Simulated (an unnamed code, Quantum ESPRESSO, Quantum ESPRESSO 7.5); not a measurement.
## Gate doping of 1T-CdF2, 2 layers, AB stacking

Wanted: induced charge and band edges of 1T-CdF2, 2 layers, AB stacking beside a charged plate.

Program: Quantum ESPRESSO 7.5. Level of theory: plane-wave DFT, PBE, GBRV ultrasoft pseudopotentials (geometry by the unnamed code with PAW datasets; geometry under PBE-D3(BJ)). Results are calculated unless marked as measured.

### Step 1. The starting structure

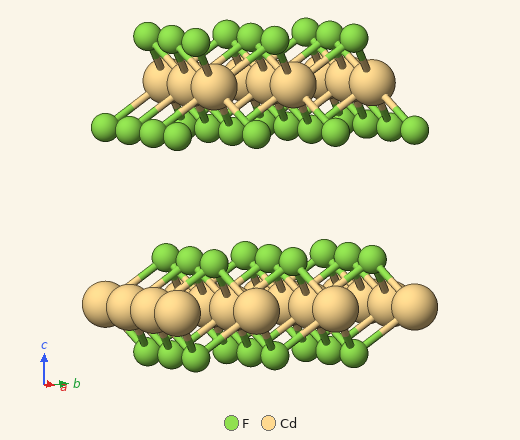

Start, viewed from the side, with the c axis up; fluorine green, cadmium orange. 3×3×1 cells are drawn. Bonds to atoms that aren't drawn are left out. Some periodic images of atoms are drawn too.

The cell holds 6 atoms: 4 F and 2 Cd. Cell: a = 2.723 Å, b = 2.723 Å, c = 29.968 Å, α = 90.0°, β = 90.0°, γ = 120.0°. It derives from CdF2. Vacuum lies along c.

This sheet is a model structure: its symmetry is held, and its stability is not tested here.

### Step 2. Geometry from the unnamed code

A relaxation in the unnamed code fixes the structure of this slab for the runs on it.

The input, input.yaml:

```yaml
crystal:
  lattice:
    - [2.723288, 0.0, 0.0]
    - [-1.361644, 2.3584365898, 0.0]
    - [0.0, 0.0, 29.9676157906]
  atoms:
    - { symbol: F, position: [0.6666666667, 0.3333333333, 0.3670629014] }
    - { symbol: Cd, position: [0.0, 0.0, 0.4060017331] }
    - { symbol: F, position: [0.3333333333, 0.6666666667, 0.4449405648] }
    - { symbol: F, position: [0.0, 0.0, 0.5550594352] }
    - { symbol: Cd, position: [0.3333333333, 0.6666666667, 0.5939982669] }
    - { symbol: F, position: [0.6666666667, 0.3333333333, 0.6329370986] }
kpoints:
  mp_grid: { grid: [12, 12, 1] }
hamiltonian:
  xc: pbe
  dispersion: d3bj
scf:
  occupations: { method: fermi_dirac, width: 0.05 }
  convergence: { dr2_threshold: 1.0e-08 }
efield:
  axis: 3
  dipole_correction: true
  ramp_position: 0.97
  ramp_width: 0.04
relax:
  f_tol: 0.01
  cell: { fix: [c, alpha, beta] }
output:
  write_potential: true
  write_density: true
  volumetric_format: npy
```

Launch:

```bash
$ dft run input.yaml --threads 4 --pin off --max-ram 8192MiB --backend cpu --events-out ev --progress --plain --runs-dir out
```

Numbers of over 12 decimals in the logs are rounded to 6 here.

The program printed:

```text
Warning: relax.cell: scf.convergence.dr2_threshold = 1e-8 eV is looser than the 6e-10 eV advised for a relaxation that steers and ends on the stress (1e-10 eV for each atom of the cell: 6). What an SCF threshold leaves in a stress goes as its square root, and in the free energy as the threshold itself, and one threshold admits the most on a small cell: [figures from the program's tests cut] Set scf.convergence.dr2_threshold to 6e-10 eV or tighter. The threshold is an SCF's pass mark: one that does not reach it within its budget of iterations ends unconverged, or closes short of it on a stop that the run arms, and scf.convergence.dr2_threshold's page says what that costs each kind of run
Engine: dft, aarch64-unknown-linux-gnu
Pseudopotentials: kind: paw
Pseudopotential: F, paw, valence charge 7, recommended cutoff 420 eV (normal), F.paw
Pseudopotential: Cd, paw, valence charge 20, recommended cutoff 420 eV (normal), Cd.paw
Functional definition: PBE
  parameter kappa = 0.804
  parameter beta = 0.066725
  exchange = pbe_x(kappa = kappa, mu = beta*pi^2/3)
  correlation = pbe_c(beta = beta)
Crystal: 6 atoms, lattice volume = 192.473 Å³
Basis set: ecut = 420 eV, 3803 PW (Γ), exchange–correlation on 40×40×432 points (8 copies of the dense FFT grid, shifted against one another)
Bands: 41, of which v1, the nominal top of the filled ones, is band 34 counted from 1 (33 counted from 0)
Symmetry: 6 space group operations
k-points: 19 of 144 (time reversal used)
Non-local potential: F, projectors of the file, l = 0: 2, l = 1: 2, l = 2: 1
Non-local potential: Cd, projectors of the file, l = 0: 3, l = 1: 2, l = 2: 2, l = 3: 1
PAW form: soft (Blöchl's): semilocal exchange-correlation on the pseudo side does not see the compensation charge
PAW one-centre angular grid: F, 110 points (default); XC on 64 Gauss nodes
PAW one-centre angular grid: Cd, 590 points (default); XC on 64 Gauss nodes
Initial density: superposition of atomic densities (neutral atoms: chi_scale 0, normalization atom), corrected by the library's trained network
Initial wavefunctions: pseudopotential atomic-orbital guess
Functional: x = pbe(κ = 0.804, μ = 0.219515), c = pbe(β = 0.066725)
SCF iter   1: F=—  HF=-19735.050311 eV  |F-HF|=—  |Δ(HF+E_count)|=         —  Δρ=5.37e-3  dr2=5.06e-2  ethr=1.77e-3  p=0.000 e·Å  D=1.06e-6 V/Å  ΔV_dip=-0.00 eV  dr2_dipole=1.83e-8  V_vac-E_F(+/−)=5.21/5.21 eV  ⟨swp⟩=8.7  Hψ=3924  notcnv=0  defer=10
efield: sawtooth ramp at fractional position 0.9700 (set: `efield.ramp_position`, or a place that a band, a saddle search or an elastic batch's reference lends), width 0.0400; the density the first Hamiltonian is built on has a dipole p = 0.000 e·Å; the dipole correction subtracts the counter field D = 1.06e-6 V/Å, which shifts the + side's vacuum level by -0.00 eV against the − side's; the planar-averaged density in the ramp window peaks in size at 2.2e-6 e/Å³
preconditioner: auto → Resta (q_TF=auto, 2.294 Å⁻¹)  ε∞=2.2  [insulator: Δε(μ)=4.253 eV  Ē_g=17.585 eV  σ=0.050 eV  W_gap=1.00  n_scr=20 (ndim 8)  ℏωp=19.3 eV  f_vac=0.688  D(μ)=0.00/eV (n_scr^D=0)  ε∞_Penn≈2.2  vacuum switching on, ρ_ref=2.2e-2 e/Å³]
SCF iter   2: F=—  HF=-19735.032546 eV  |F-HF|=—  |Δ(HF+E_count)|=   1.78e-2  Δρ=2.06e-3  dr2=4.92e-3  ethr=7.44e-5  p=-0.000 e·Å  D=-4.83e-5 V/Å  ΔV_dip=0.00 eV  dr2_dipole=6.14e-9  V_vac-E_F(+/−)=5.63/5.63 eV  ⟨swp⟩=3.1  Hψ=1601  notcnv=0  defer=42
SCF iter   3: F=—  HF=-19735.031112 eV  |F-HF|=—  |Δ(HF+E_count)|=   1.43e-3  Δρ=6.97e-4  dr2=1.14e-3  ethr=7.24e-6  p=-0.000 e·Å  D=-2.10e-5 V/Å  ΔV_dip=0.00 eV  dr2_dipole=1.84e-9  V_vac-E_F(+/−)=5.86/5.86 eV  ⟨swp⟩=3.0  Hψ=1561  notcnv=0  defer=42
SCF iter   4: F=—  HF=-19735.031139 eV  |F-HF|=—  |Δ(HF+E_count)|=   2.67e-5  Δρ=1.31e-4  dr2=3.16e-5  ethr=1.67e-6  p=0.000 e·Å  D=1.42e-5 V/Å  ΔV_dip=-0.00 eV  dr2_dipole=4.02e-10  V_vac-E_F(+/−)=6.06/6.07 eV  ⟨swp⟩=2.8  Hψ=1254  notcnv=0  defer=44
SCF iter   5: F=—  HF=-19735.031128 eV  |F-HF|=—  |Δ(HF+E_count)|=   1.10e-5  Δρ=4.22e-5  dr2=2.06e-6  ethr=4.65e-8  p=0.000 e·Å  D=5.97e-6 V/Å  ΔV_dip=-0.00 eV  dr2_dipole=5.68e-11  V_vac-E_F(+/−)=6.10/6.10 eV  ⟨swp⟩=2.5  Hψ=1486  notcnv=0  defer=45
SCF iter   6: F=—  HF=-19735.031306 eV  |F-HF|=—  |Δ(HF+E_count)|=   1.79e-4  Δρ=2.44e-5  dr2=6.61e-7  ethr=3.04e-9  p=-0.000 e·Å  D=-1.54e-7 V/Å  ΔV_dip=0.00 eV  dr2_dipole=9.12e-13  V_vac-E_F(+/−)=6.10/6.10 eV  ⟨swp⟩=2.6  Hψ=1565  notcnv=0  defer=45
SCF iter   7: F=—  HF=-19735.031306 eV  |F-HF|=—  |Δ(HF+E_count)|=   1.81e-7  Δρ=7.47e-6  dr2=6.47e-8  ethr=9.71e-10  p=-0.000 e·Å  D=-8.91e-8 V/Å  ΔV_dip=0.00 eV  dr2_dipole=8.04e-12  V_vac-E_F(+/−)=6.10/6.10 eV  ⟨swp⟩=2.0  Hψ=1227  notcnv=0  defer=45
SCF iter   8: F=-19735.031306 eV  HF=-19735.031306 eV  |F-HF|=2.43e-9  |Δ(HF+E_count)|=  5.82e-11  Δρ=2.45e-6  dr2=5.77e-9  ethr=1.47e-11  p=0.000 e·Å  D=6.78e-7 V/Å  ΔV_dip=-0.00 eV  dr2_dipole=5.26e-13  V_vac-E_F(+/−)=6.10/6.10 eV  ⟨swp⟩=10.4  Hψ=5679  notcnv=0
SCF 1 converged in 8 iterations: F = -19735.031306 eV  dr2 = 5.77e-9
  greatest PAW one-centre occupation: 1.002 electrons in one spin orbital (limit 2), on the Cd atom at site 1 (counted from 0), in its partial waves of l = 1
relax step   1: F+E_penalty+E_count = -19735.03130630 eV  Δ(F+E_penalty+E_count) = +0.000e0 eV  max|allowed force component| = 7.160e0 eV/Å  Δτ_max = 0.0000 Å  P = +35.717 GPa  Ω = 192.473 Å³  fix = [c, alpha, beta]  reactions: c +27.432 GPa  (8 SCF iters, accepted)
Crystal: 6 atoms, lattice volume = 211.665 Å³
Basis set: ecut = 420 eV, 4157 PW (Γ), exchange–correlation on 40×40×432 points (8 copies of the dense FFT grid, shifted against one another)
Initial density: handed on by an earlier stage of this run
Initial wavefunctions: those handed on with the density
iter 1 solved again at ethr=6.47e-4 eV; its pass at ethr=3.10e-3 eV (dr2=4.40e-1 eV) is discarded
SCF iter   1: F=—  HF=-19740.511111 eV  |F-HF|=—  |Δ(HF+E_count)|=         —  Δρ=1.78e-2  dr2=4.37e-1  ethr=6.47e-4  p=0.000 e·Å  D=1.47e-6 V/Å  ΔV_dip=-0.00 eV  dr2_dipole=9.03e-11  V_vac-E_F(+/−)=6.53/6.53 eV  ⟨swp⟩=2.0  Hψ=4344  notcnv=0  defer=1
[...]
relax step  22: F+E_penalty+E_count = -19744.72291594 eV  Δ(F+E_penalty+E_count) = +9.626e-4 eV  max|allowed force component| = 2.186e-3 eV/Å  Δτ_max = 0.0167 Å  P = +0.014 GPa  Ω = 342.150 Å³  energy of the carried Pulay correction = -1.998e-3 eV  fix = [c, alpha, beta]  reactions: c -0.008 GPa  (7 SCF iters, accepted)
iter 1 solved again at ethr=4.46e-7 eV; its pass at ethr=3.10e-3 eV (dr2=3.03e-4 eV) is discarded
SCF iter   1: F=—  HF=-19744.724580 eV  |F-HF|=—  |Δ(HF+E_count)|=         —  Δρ=3.37e-5  dr2=5.46e-7  ethr=4.46e-7  p=0.000 e·Å  D=5.07e-7 V/Å  ΔV_dip=-0.00 eV  dr2_dipole=1.45e-16  V_vac-E_F(+/−)=6.83/6.83 eV  ⟨swp⟩=3.3  Hψ=5522  notcnv=0
efield: sawtooth ramp at fractional position 0.9700 (set: `efield.ramp_position`, or a place that a band, a saddle search or an elastic batch's reference lends), width 0.0400; the density the first Hamiltonian is built on has a dipole p = 0.000 e·Å; the dipole correction subtracts the counter field D = 5.07e-7 V/Å, which shifts the + side's vacuum level by -0.00 eV against the − side's; the planar-averaged density in the ramp window peaks in size at 4.9e-7 e/Å³
preconditioner: auto → Resta (q_TF=auto, 2.084 Å⁻¹)  ε∞=2.0  [insulator: Δε(μ)=3.475 eV  Ē_g=14.478 eV  σ=0.050 eV  W_gap=1.00  n_scr=48 (ndim 8)  ℏωp=14.5 eV  f_vac=0.748  D(μ)=0.00/eV (n_scr^D=0)  ε∞_Penn≈2.0  vacuum switching on, ρ_ref=1.5e-2 e/Å³]
SCF iter   2: F=—  HF=-19744.724733 eV  |F-HF|=—  |Δ(HF+E_count)|=   1.53e-4  Δρ=1.49e-5  dr2=1.94e-7  ethr=8.02e-10  p=0.000 e·Å  D=4.72e-7 V/Å  ΔV_dip=-0.00 eV  dr2_dipole=2.67e-13  V_vac-E_F(+/−)=6.83/6.83 eV  ⟨swp⟩=3.0  Hψ=1707  notcnv=0
SCF iter   3: F=—  HF=-19744.724764 eV  |F-HF|=—  |Δ(HF+E_count)|=   3.15e-5  Δρ=7.43e-6  dr2=2.33e-8  ethr=2.86e-10  p=0.000 e·Å  D=3.23e-7 V/Å  ΔV_dip=-0.00 eV  dr2_dipole=1.93e-13  V_vac-E_F(+/−)=6.83/6.83 eV  ⟨swp⟩=2.0  Hψ=1006  notcnv=0
iter 4 met the thresholds in force, and the SCF goes on: an eigenvalue changes by 10.79 meV, over its tolerance of 3.16 meV (output.eigenvalues, Limitations)
SCF iter   4: F=-19744.724780 eV  HF=-19744.724779 eV  |F-HF|=1.62e-7  |Δ(HF+E_count)|=   1.53e-5  Δρ=7.89e-7  dr2=1.25e-9  ethr=1.47e-11  p=0.000 e·Å  D=4.84e-7 V/Å  ΔV_dip=-0.00 eV  dr2_dipole=4.68e-14  V_vac-E_F(+/−)=6.83/6.83 eV  ⟨swp⟩=15.4  Hψ=5566  notcnv=0
iter 5 met the thresholds in force, and the SCF goes on: an eigenvalue changes by 8.97 meV, over its tolerance of 3.16 meV (output.eigenvalues, Limitations)
SCF iter   5: F=-19744.724780 eV  HF=-19744.724779 eV  |F-HF|=6.27e-8  |Δ(HF+E_count)|=   1.00e-7  Δρ=3.15e-7  dr2=2.08e-10  ethr=1.84e-12  p=0.000 e·Å  D=4.31e-7 V/Å  ΔV_dip=-0.00 eV  dr2_dipole=5.90e-14  V_vac-E_F(+/−)=6.83/6.83 eV  ⟨swp⟩=6.7  Hψ=4417  notcnv=0
Mixer restart at iter 5: flushing history
SCF iter   6: F=-19744.724780 eV  HF=-19744.724780 eV  |F-HF|=1.10e-9  |Δ(HF+E_count)|=   6.31e-8  Δρ=5.66e-7  dr2=1.08e-9  ethr=1.00e-12  p=0.000 e·Å  D=6.81e-7 V/Å  ΔV_dip=-0.00 eV  dr2_dipole=6.08e-13  V_vac-E_F(+/−)=6.83/6.83 eV  ⟨swp⟩=6.8  Hψ=4383  notcnv=0
SCF 23 converged in 6 iterations: F = -19744.724780 eV  dr2 = 1.08e-9
relax step  23: F+E_penalty+E_count = -19744.72477955 eV  Δ(F+E_penalty+E_count) = -1.864e-3 eV  max|allowed force component| = 2.147e-3 eV/Å  Δτ_max = 0.0000 Å  P = +0.017 GPa  Ω = 342.150 Å³  fix = [c, alpha, beta]  reactions: c -0.010 GPa  stress off target by 3.01e-2 GPa on what of the cell is left free  SCF on the basis re-selected at this cell (its energy is not comparable with the rows above)  (6 SCF iters)
basis re-selected at this cell: Δ(F+E_penalty+E_count) = -1.864e-3 eV, ΔP = +0.002 GPa vs the last step (what re-selecting the basis moved, of the pressure what is left beyond the Pulay correction that the steps carried, after the strain that the cell walked since its last selection, with what the two solves' SCF thresholds leave and, on support functions, any second-order correction that the steps lacked; it is no m [...]
WARN: The output density's exchange-correlation potential varies sharply where the density is thin. Do not read a vacuum level from v_tot or v_xc, or from such a field of the output density. On a cell that repeats whose density bears no net charge and no dipole along the vacuum's axis use v_es (v_loc + v_h of the components); under efield.dipole_correction with no amplitude use v_es + v_field, which holds any externa [...]
SCF converged after 6 iterations
an eigenvalue changed by more than its tolerance at an iteration that met the thresholds in force, so the SCF went on 2 times, its first undamped step at iteration 5: the last check found none over its tolerance
Free energy (F): -19744.724780 eV
Harris-Foulkes:  -19744.724780 eV  (|F-HF|=1.10e-9)
Internal energy: -19744.724780 eV  (E = F + TS)
E sigma→0 (E₀):  -19744.724780 eV
Fermi energy:    -3.383370 eV
Dipole field:    D = -0.000000 V/Å  (p = -0.000000 e·Å, saw-weighted, corrected)
Work function:   Φ+ = 6.8269 eV   Φ− = 6.8269 eV
Levels:          The Fermi level and band energies are counted from a zero that moves with the ramp; work functions are not
--- Per-component energies (eV) ---
  E_band       = -1749.922699
  E_kinetic    = 1834.235101
  E_local      = -120464.318344  (includes V_loc(G=0)·N_el)
  E_nonlocal   = 367.628317
  E_hartree    = 59357.753963
  E_xc         = -669.618969
  E_vxc        = -848.181405  (∫ρ·V_xc dr)
  E_paw        = -8974.943019  (= ΣΔE_a)
  E_vpaw       = -1354.799312  (= ΣTr[D̂ρ^β])
  E_aug_tail   = 0.008193  (compensation charges beyond the density's cutoff)
  E_efield     = 0.000000  (sawtooth field / dipole correction)
  E_vefield    = 0.000002  (∫n·V_field dr)
  E_ewald      = 48805.231925
  E_disp       = -0.701946  (pairwise vdW)
  E_smearing   = -0.000000  (= −TS)
  E_closure    = 0.000000  (closes the sum)
  Σ components = -19744.724780   (vs F -19744.724780, Δ=0.00e0)
--- Forces (eV/Å), atoms counted from 1 ---
  atom   1  F      0.00000000     0.00000000     0.00214643
  atom   2  Cd    -0.00000000    -0.00000000     0.00186072
  atom   3  F      0.00000000     0.00000000     0.00099382
  atom   4  F     -0.00000000    -0.00000000    -0.00099477
  atom   5  Cd     0.00000000     0.00000000    -0.00186275
  atom   6  F      0.00000000     0.00000000    -0.00214513
  max |Σ_I F_I| component: 1.68e-6 eV/Å
--- Stress (GPa, compression-positive) ---
        0.030070       0.000000       0.000000
        0.000000       0.030070       0.000000
        0.000000      -0.000000      -0.010248
  P = ⅓ Tr σ = 0.0166 GPa (0.166 kbar)
--- Band table (eV; the first three rows and the last of 19) ---
  k-point 0: bands = [... 30 lower, -5.3601, -5.3601, -5.3003, -5.3003, -1.7338, -0.4768, 2.3845, 3.1310, ... 3 higher]
  k-point 1: bands = [... 30 lower, -5.4365, -5.3744, -5.3628, -5.3054, -1.5175, -0.3322, 2.5038, 3.2246, ... 3 higher]
  k-point 2: bands = [... 30 lower, -5.6024, -5.4829, -5.3996, -5.3094, -0.9403, 0.0737, 2.8427, 3.4988, ... 3 higher]
  k-point 18: bands = [... 30 lower, -5.5961, -5.5097, -5.5097, -5.3713, 2.4797, 2.4797, 5.3856, 5.6064, ... 3 higher]
--- Relaxed structure (19 steps of the walk, 18 accepted, 4 SCFs on fresh bases) ---
  F+E_penalty+E_count = -19744.72477955 eV   max|allowed force component| = 2.147e-3 eV/Å   (the final SCF, on the basis selected at the relaxed cell)
  cell:  # Å, volume = 342.1503 Å³
    - [3.630923, 6.717851097975448e-17, 0]
    - [-1.815462, 3.144472, 0]
    - [0, 0, 29.9676157906]
  atoms:
    - { symbol: F, position: [0.666667, 0.333333, 0.410132] }
    - { symbol: Cd, position: [-2.901222251471711e-17, 0, 0.441623] }
    - { symbol: F, position: [0.333333, 0.666667, 0.471863] }
    - { symbol: F, position: [2.1928033296122212e-17, 0, 0.528137] }
    - { symbol: Cd, position: [0.333333, 0.666667, 0.558377] }
    - { symbol: F, position: [0.666667, 0.333333, 0.589868] }
```

Run time: 1.8 min. Hardware: 4 threads of Arm Neoverse V1, shared host; peak memory 0.74 GiB; 7 min of CPU time.

Relaxation path (22 of 23):

```
step  energy less that of the first step (eV)  largest force component (eV/Å)  pressure (GPa)  volume (Å³)
   1                                   0.0000                          7.1602           35.72       192.47
   2                                  -5.3073                          2.6251           15.41       211.67
   3                                  -7.0716                          0.9245            6.46       231.78
   4                                  -7.6611                          0.1816            0.69       253.00
   5                                  -7.7016                          0.0388           -0.71       258.57
   6                                  -7.7159                          0.0900           -0.78       258.94
   7                                  -7.7172                          0.0386           -0.50       258.64
   8                                  -7.7176                          0.0010           -0.54       258.50
  9*                                  -8.5522                          0.0231            3.48       258.50
  10                                  -9.0879                          0.0351            1.94       281.29
  11                                  -9.2874                          0.0671            0.06       304.84
  13                                  -9.3187                          0.0875            0.05       312.39
  14                                  -9.3201                          0.0048           -0.11       313.46
 15*                                  -9.5802                          0.0077            0.85       313.46
  16                                  -9.6473                          0.0840            0.29       330.21
  17                                  -9.5935                          0.2605           -0.38       351.16
  18                                  -9.6452                          0.0862            0.06       339.78
  19                                  -9.6450                          0.0240           -0.02       340.20
  20                                  -9.6454                          0.0027            0.02       340.07
 21*                                  -9.6926                          0.0051            0.09       340.07
  22                                  -9.6916                          0.0022            0.01       342.15
 23*                                  -9.6935                          0.0021            0.02       342.15
```

Relaxation steps marked * repeat the geometry before them on a plane-wave basis chosen anew for their cell, so energy and pressure can jump there. Other such steps can lie between the rows shown. Relaxation step 17 was tried and not accepted.

Forces are held to the 6 operations that the run works with; a distortion that breaks them can't arise in this run.

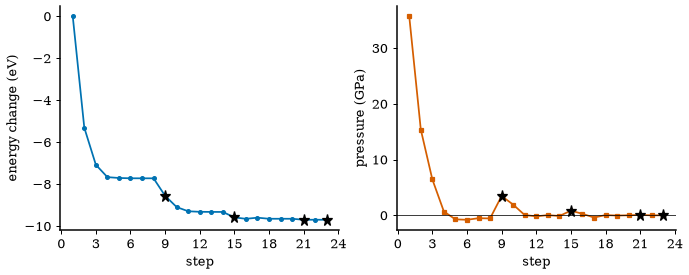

Energy and pressure along the relaxation. Stars mark steps on a basis chosen anew.

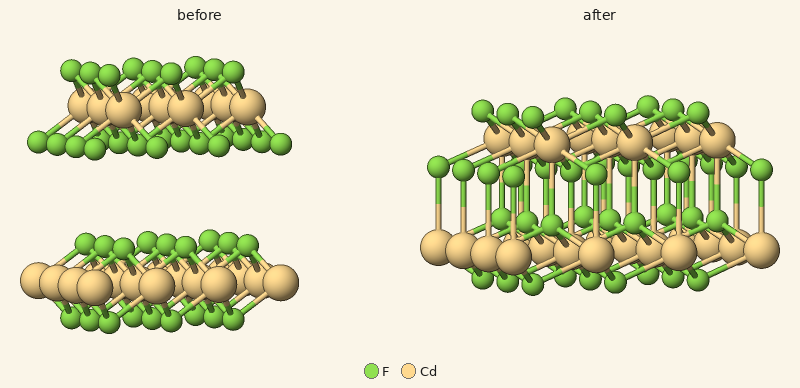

The structure before and after the relaxation, drawn at the same scale. Bonds to atoms that aren't drawn are left out.

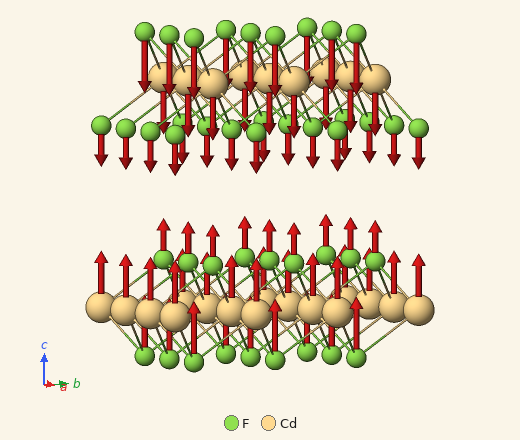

Displacements in the relaxation, scaled, measured against the changing cell; the longest in the cell stands for 1.29 Å. Bonds to atoms that aren't drawn are left out. 3×3×1 cells are drawn. Some periodic images of atoms are drawn too.

| cell as run | before | after | change |
| --- | --- | --- | --- |
| a (Å) | 2.723 | 3.631 | +33.3 % |
| b (Å) | 2.723 | 3.631 | +33.3 % |

The atoms that moved most (Å, along periodic axes as changes of fractional coordinates times the final cell, across vacuum about the mean position):

```csv
atom,dx,dy,dz,length
F1,0.000,0.000,1.291,1.291
F6,0.000,0.000,-1.291,1.291
Cd5,0.000,0.000,-1.067,1.067
Cd2,0.000,0.000,1.067,1.067
F3,0.000,0.000,0.807,0.807
F4,0.000,0.000,-0.807,0.807
```

Final coordinates:

```xyz
6
Lattice="3.6309 0.0000 0.0000 -1.8155 3.1445 0.0000 0.0000 0.0000 29.9676" Properties=species:S:1:pos:R:3
F     1.8155    1.0482   12.2907
Cd    0.0000    0.0000   13.2344
F     0.0000    2.0963   14.1406
F     0.0000    0.0000   15.8270
Cd    0.0000    2.0963   16.7332
F     1.8155    1.0482   17.6769
```

Numbers from this step:

| Property | Result |
| --- | --- |
| free energy | -19744.7248 eV |
| Fermi energy | -3.383 eV |
| gap by band count | 3.475 eV |
| symmetry operations | 6 |
| dipole along the normal | -2.28e-7 e·Å |
| vacuum level at the upper face over a Fermi level inside the gap | 6.827 eV |
| vacuum level at the lower face over a Fermi level inside the gap | 6.827 eV |

(Continued in part 2 of 8.)

[Logs are printed without paths, hosts, clocks, repeated set-up lines and the standing remarks that a program may print on its own settings, such as how far it seeks lower states.]

[Hosts, paths, dates, database ids (printed as entryN), source tags and the programs' standing remarks are cut or masked in the printed files.]

[Maps of the electrostatic potential energy from the unnamed code leave out the sawtooth potential of an applied field or a dipole correction, so their vacuum need not be flat; planar profiles and work functions include it.]
